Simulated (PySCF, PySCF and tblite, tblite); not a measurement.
**C3H7AsBN: a path driven as rotation about a bond, and NMR exchange**

How fast is rotation about a bond in C3H7AsBN (`C#CCB(N)[AsH2]`), and when do the exchanging lines merge?

Computed with tblite 0.8.0 (tight binding) and PySCF 2.14.0 (DFT, with response routines of our own); each step states its level. Atoms count from 0 throughout.

### Step 1. The molecule as given

13 atoms, charge 0, multiplicity 1; geometry from: force field or distance geometry start.

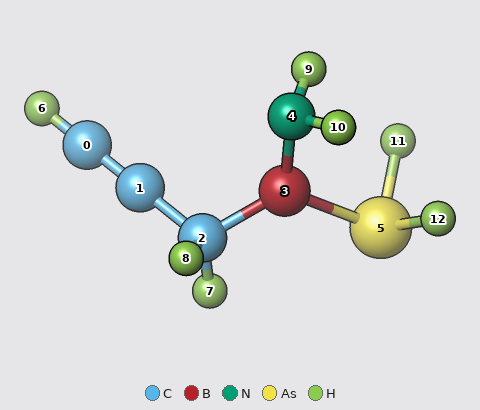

The starting geometry (carbon blue, boron red, nitrogen teal, arsenic yellow, hydrogen green), atoms numbered.

### Step 2. GFN2-xTB relaxation, start minimum

The job: settings as JSON, then the geometry in Å.

```
{"job": {"xc": "GFN2-xTB", "basis": "xTB", "kind": "relax"}, "charge": 0, "multiplicity": 1}
C      2.650200    -1.358800    -0.038400
C      1.857800    -0.479300    -0.341600
C      0.927500     0.573100    -0.687600
B     -0.466100     0.355200     0.048900
N     -0.523900     0.380800     1.585300
As    -2.175300     0.034400    -1.026500
H      3.325700    -2.118400     0.217300
H      0.764200     0.569600    -1.784500
H      1.342900     1.557400    -0.395000
H     -0.924200    -0.532400     1.895100
H     -1.211700     1.122500     1.840700
H     -2.593200    -1.176300    -0.122400
H     -2.978000     1.072600    -0.161100
```

Started as:

```sh
$ OMP_NUM_THREADS=1 python ens_run.py task.json out
```

The driver reads the study from task.json and runs its stages one after another.

Log:

```text
step      E/eV     max force
  0    -446.14924    2.651
  1    -446.09376    7.647
  2    -446.32995    0.471
  3    -446.34734    0.385
  4    -446.36748    0.422
  5    -446.37881    0.345
  6    -446.38822    0.282
  7    -446.39399    0.180
  8    -446.39805    0.151
  9    -446.40074    0.132
 10    -446.40309    0.149
 11    -446.40545    0.136
 12    -446.40792    0.139
 13    -446.41055    0.152
 14    -446.41399    0.181
 15    -446.41887    0.220
 16    -446.42516    0.241
 17    -446.43280    0.262
 18    -446.44369    0.356
 19    -446.46297    0.728
 20    -446.49703    0.974
 21    -446.53074    1.517
 22    -446.66813    2.374
 23    -446.71517    3.098
 24    -446.95561    1.149
 25    -447.04986    1.155
 26    -447.19184    0.960
 27    -447.24336    1.218
 28    -447.28043    0.948
 29    -447.32297    0.659
 30    -447.34983    0.556
 31    -447.40338    0.541
 32    -447.42764    0.558
 33    -447.44238    0.412
 34    -447.45278    0.287
 35    -447.46021    0.230
 36    -447.46728    0.193
 37    -447.47017    0.149
 38    -447.47215    0.109
 39    -447.47412    0.106
 40    -447.47643    0.127
 41    -447.47894    0.158
 42    -447.48126    0.132
 43    -447.48303    0.118
 44    -447.48430    0.102
 45    -447.48534    0.104
 46    -447.48634    0.098
 47    -447.48716    0.057
 48    -447.48770    0.051
 49    -447.48813    0.057
 50    -447.48867    0.095
 51    -447.48943    0.115
 52    -447.49025    0.101
 53    -447.49087    0.063
 54    -447.49129    0.054
 55    -447.49169    0.054
 56    -447.49228    0.068
 57    -447.49318    0.091
 58    -447.49439    0.110
 59    -447.49561    0.097
 60    -447.49659    0.066
 61    -447.49729    0.066
 62    -447.49788    0.068
 63    -447.49865    0.077
 64    -447.49973    0.095
 65    -447.50064    0.321
 66    -447.50183    0.176
 67    -447.50275    0.105
 68    -447.50392    0.081
 69    -447.50462    0.081
 70    -447.50583    0.087
 71    -447.50689    0.115
 72    -447.50800    0.101
 73    -447.50990    0.097
 74    -447.51070    0.092
 75    -447.51238    0.104
 76    -447.51427    0.144
 77    -447.51684    0.153
 78    -447.51970    0.130
 79    -447.52285    0.142
 80    -447.52275    0.273
 81    -447.52702    0.133
 82    -447.52854    0.121
 83    -447.53115    0.172
 84    -447.53297    0.083
 85    -447.53396    0.081
 86    -447.53695    0.150
 87    -447.53908    0.151
 88    -447.54210    0.147
 89    -447.54994    0.164
 90    -447.55318    0.165
 91    -447.55561    0.148
 92    -447.55865    0.170
 93    -447.56200    0.193
 94    -447.56563    0.241
 95    -447.57080    0.155
 96    -447.57400    0.180
 97    -447.57594    0.093
 98    -447.57691    0.109
 99    -447.57793    0.090
100    -447.57921    0.096
101    -447.58046    0.101
102    -447.58176    0.092
103    -447.58270    0.097
104    -447.58321    0.089
105    -447.58375    0.063
106    -447.58420    0.045
107    -447.58478    0.049
108    -447.58502    0.048
109    -447.58535    0.049
110    -447.58561    0.041
111    -447.58591    0.050
112    -447.58612    0.043
113    -447.58627    0.033
114    -447.58639    0.029
115    -447.58652    0.024
116    -447.58667    0.055
117    -447.58686    0.057
118    -447.58711    0.054
119    -447.58748    0.048
120    -447.58803    0.067
121    -447.58868    0.073
122    -447.58926    0.078
123    -447.58964    0.069
124    -447.59012    0.051
125    -447.59055    0.042
126    -447.59114    0.093
127    -447.59189    0.054
128    -447.59246    0.067
129    -447.59292    0.085
130    -447.59323    0.102
131    -447.59356    0.048
132    -447.59378    0.049
133    -447.59405    0.043
134    -447.59436    0.041
135    -447.59495    0.060
136    -447.59567    0.116
137    -447.59607    0.085
138    -447.59699    0.057
139    -447.59756    0.062
140    -447.59812    0.099
141    -447.59848    0.058
142    -447.59874    0.041
143    -447.59901    0.045
144    -447.59928    0.050
145    -447.59960    0.040
146    -447.59977    0.052
147    -447.59978    0.063
148    -447.59998    0.036
149    -447.60004    0.024
150    -447.60015    0.019
151    -447.60021    0.016
152    -447.60027    0.019
153    -447.60032    0.020
154    -447.60037    0.022
155    -447.60042    0.020
156    -447.60047    0.022
157    -447.60055    0.024
158    -447.60066    0.035
159    -447.60083    0.038
160    -447.60106    0.038
161    -447.60137    0.064
162    -447.60183    0.095
163    -447.60248    0.113
164    -447.60333    0.097
165    -447.60437    0.070
166    -447.60505    0.068
167    -447.60525    0.083
168    -447.60548    0.088
169    -447.60595    0.044
170    -447.60616    0.031
171    -447.60636    0.035
172    -447.60651    0.039
173    -447.60664    0.027
174    -447.60672    0.026
175    -447.60678    0.033
176    -447.60684    0.026
177    -447.60690    0.015
178    -447.60693    0.017
179    -447.60696    0.017
180    -447.60699    0.014
181    -447.60700    0.009
182    -447.60702    0.009
183    -447.60703    0.012
184    -447.60703    0.008
185    -447.60704    0.005
186    -447.60704    0.004
187    -447.60704    0.004
188    -447.60704    0.004
189    -447.60704    0.002
```

Wall time 0.95 s (1 thread of Arm Neoverse V1, shared host).

The energy fell by 1.458 eV, and the atoms moved 1.05 Å (root mean square).

### Step 3. Relaxed scan, rotation

The job: settings as JSON, then the geometry in Å.

```
{"job": {"xc": "GFN2-xTB", "basis": "xTB", "coordinate": [["t", [2, 3, 4, 9], 0.25], ["t", [2, 3, 4, 10], 0.25], ["t", [5, 3, 4, 9], 0.25], ["t", [5, 3, 4, 10], 0.25]], "kind": "drive"}, "charge": 0, "multiplicity": 1}
C      2.698271    -0.946724     0.475071
C      1.795342    -0.469663    -0.151346
C      0.654112     0.104475    -0.826418
B     -0.606192     0.365548     0.125460
N     -0.519287     0.008883     1.454398
As    -2.254907     1.291975    -0.623414
H      3.516558    -1.363697     0.981957
H      0.364783    -0.561595    -1.648241
H      0.962676     1.048777    -1.292652
H      0.306905    -0.415918     1.850394
H     -1.256350     0.144953     2.128696
H     -2.455696     0.262760    -1.702541
H     -3.210602     0.530711     0.258978
```

Log:

```text
point  coordinate     E/eV
  0     15.000     -447.55745
  1     29.300     -447.41465
  2     43.800     -447.19679
  3     58.900     -446.94993
  4     74.700     -446.74565
  5     91.000     -446.67062
  6    107.100     -446.74530
  7    122.900     -446.94244
  8    138.100     -447.18979
  9    152.600     -447.40462
 10    166.900     -447.54774
 11    181.000     -447.60078
```

Run time: 1.8 s. Hardware: 1 thread of Arm Neoverse V1, shared host.

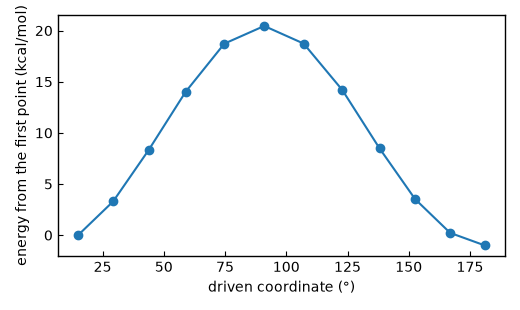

Energy along the scan.

### Step 4. Nudged elastic band, leg 1

Changed since step 3:

```diff
@@ -1,2 +1,2 @@
-{"job": {"xc": "GFN2-xTB", "basis": "xTB", "coordinate": [["t", [2, 3, 4, 9], 0.25], ["t", [2, 3, 4, 10], 0.25], ["t", [5, 3, 4, 9], 0.25], ["t", [5, 3, 4, 10], 0.25]], "kind": "drive"}, "charge": 0, "multiplicity": 1}
+{"job": {"xc": "GFN2-xTB", "basis": "xTB", "kind": "neb"}, "charge": 0, "multiplicity": 1}
 C      2.698271    -0.946724     0.475071
```

Log:

```text
image   E - E0 / eV
  0       0.0000
  1       0.2096
  2       0.7541
  3       0.9361
  4       0.4212
  5       0.0150
  6       0.0000
```

It took 3 s on 1 thread of Arm Neoverse V1, shared host.

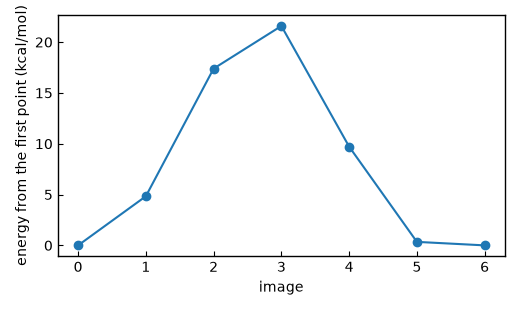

Energy along the band.

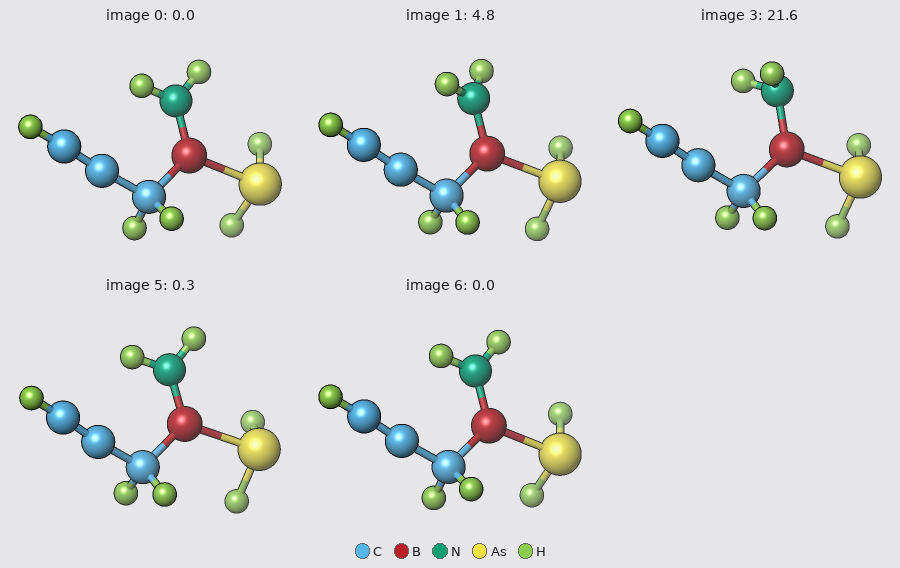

Images along the band, with energies in kcal/mol.

### Step 5. Saddle search, leg 1

The job: settings as JSON, then the geometry in Å.

```
{"job": {"xc": "GFN2-xTB", "basis": "xTB", "kind": "saddle"}, "charge": 0, "multiplicity": 1}
C      2.667553    -0.935791     0.423818
C      1.730540    -0.542768    -0.209898
C      0.554266    -0.043410    -0.886377
B     -0.650797     0.371349     0.081312
N     -0.648023     0.083005     1.509411
As    -2.193005     1.462510    -0.636157
H      3.507850    -1.287780     0.943523
H      0.203981    -0.807421    -1.592391
H      0.839268     0.821476    -1.501255
H      0.133368     0.513388     1.992240
H     -0.570627    -0.907170     1.714615
H     -2.346781     0.640546    -1.889064
H     -3.227591     0.632066     0.050222
```

Log:

```text
step      E/eV     max force
  0    -446.67098   0.0430
  1    -446.67293   0.0427
  2    -446.67341   0.0882
  3    -446.67342   0.0254
  4    -446.67377   0.0300
  5    -446.67382   0.0078
  6    -446.67384   0.0014
lowest wavenumbers (cm-1): -533.3 37.3 99.6 119.8 179.8 239.6
```

Wall time 2.4 s (1 thread of Arm Neoverse V1, shared host).

Point group C1; 1 imaginary mode, 533i cm⁻¹, carried by H10, H9. Steps downhill from it reached both ends.

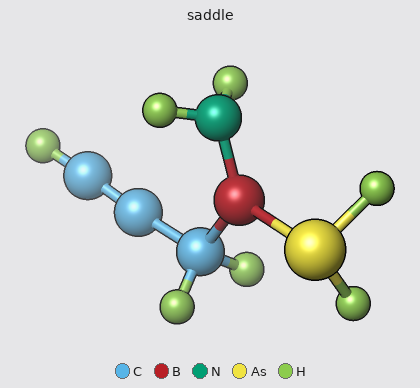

The saddle point.

### Step 6. Saddle search, other pyramid

The job: settings as JSON, then the geometry in Å.

```
{"job": {"xc": "GFN2-xTB", "basis": "xTB", "kind": "saddle"}, "charge": 0, "multiplicity": 1}
C      2.632731    -0.989843     0.414237
C      1.709355    -0.553803    -0.211594
C      0.542506    -0.016329    -0.874692
B     -0.652401     0.399705     0.102114
N     -0.612085     0.148951     1.537242
As    -2.250037     1.416452    -0.600916
H      3.465348    -1.376112     0.921790
H      0.172078    -0.760895    -1.591451
H      0.840529     0.853486    -1.475665
H     -1.393043    -0.415581     1.855255
H     -0.669403     1.002280     2.082542
H     -2.282660     0.703354    -1.929442
H     -3.222467     0.433377    -0.033463
```

Log:

```text
step      E/eV     max force
  0    -446.45912   0.5559
  1    -446.49248   0.3313
  2    -446.51115   0.2470
  3    -446.51320   0.1672
  4    -446.51104   0.7545
  5    -446.51370   0.2828
  6    -446.51418   0.0577
  7    -446.51451   0.0140
  8    -446.51467   0.0112
  9    -446.51483   0.0347
 10    -446.51476   0.0033
lowest wavenumbers (cm-1): -631.9 25.0 103.1 105.7 182.0 238.0
```

Run time: 2.2 s. Hardware: 1 thread of Arm Neoverse V1, shared host.

Point group C1; 1 imaginary mode, 632i cm⁻¹, carried by H9, H10. Steps downhill from it reached both ends.

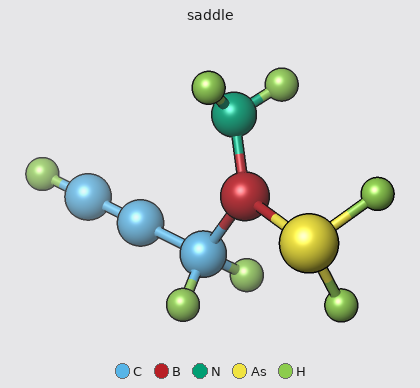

The saddle point.

[end of part 1 of 2]
